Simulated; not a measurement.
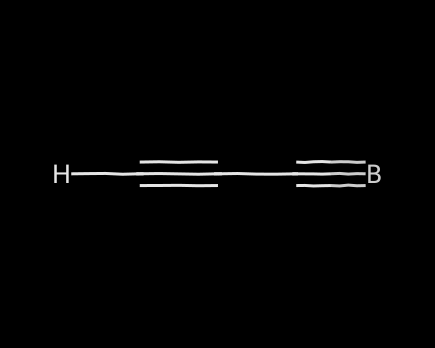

2D structure.

**Write the SMILES.**

B#CC#C

**What is the molecular formula?**

C3HB.

More results for the same structure follow; atom numbers are the same in all pictures, views and colours differ. The geometry was computed by an optimisation with PBE0-D4/def2-TZVP. No frequency run is at hand to confirm it as a minimum.

### Electronic properties

No frequency run is at hand to confirm it as a minimum. Method: RKS PBE0-D4/def2-TZVPP.

Computed properties:

- HOMO energy (Kohn–Sham orbital): −6.77 eV
- LUMO energy (Kohn–Sham orbital): −5.08 eV
- HOMO–LUMO gap: 1.69 eV

### Charges

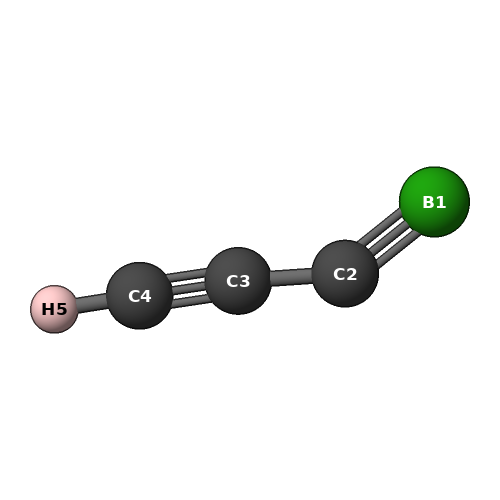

The questions are on Mulliken charges. No frequency run is at hand to confirm it as a minimum. Method: RKS PBE0-D4/def2-TZVP.

**Which atom carries the highest charge (most positive or least negative)?**

H5 (0.20 e).

**And the lowest?**

C4 (−0.13 e).

Give the Mulliken charges atom by atom.

| atom | value (e) |
| --- | --- |
| B1 | −0.06 |
| C2 | −0.10 |
| C3 | 0.08 |
| C4 | −0.13 |
| H5 | 0.20 |

### Dipole moment

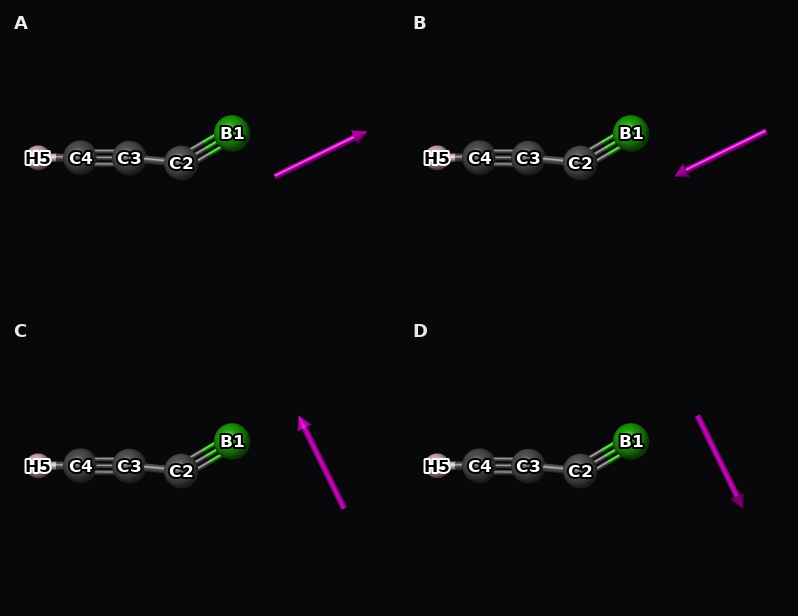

The same molecule four times, each with an arrow. No frequency run is at hand to confirm it as a minimum. Properties computed with RKS PBE0-D4/def2-TZVP.

**Which arrow points along the dipole moment, from the negative to the positive end?**

B. The dipole moment is 2.09 D; it points from the side of B1 to the side of H5 (the outermost atoms at the two ends).

Mulliken values depend strongly on the basis set and can even reverse the polarity of a bond.

Wall-clock times with 5 atoms in the input: PBE0-D4/def2-TZVPP, 2.8 s; PBE0-D4/def2-TZVP relaxation, 32 s. They ran on 2 threads of Arm Neoverse V1. Launch command: `dft run in.yaml --threads 2 --pin off --events-out ev --progress --plain --max-ram 4352MiB`. Each time covers all that its run computed. The hosts were shared with other jobs. The program was a development build.
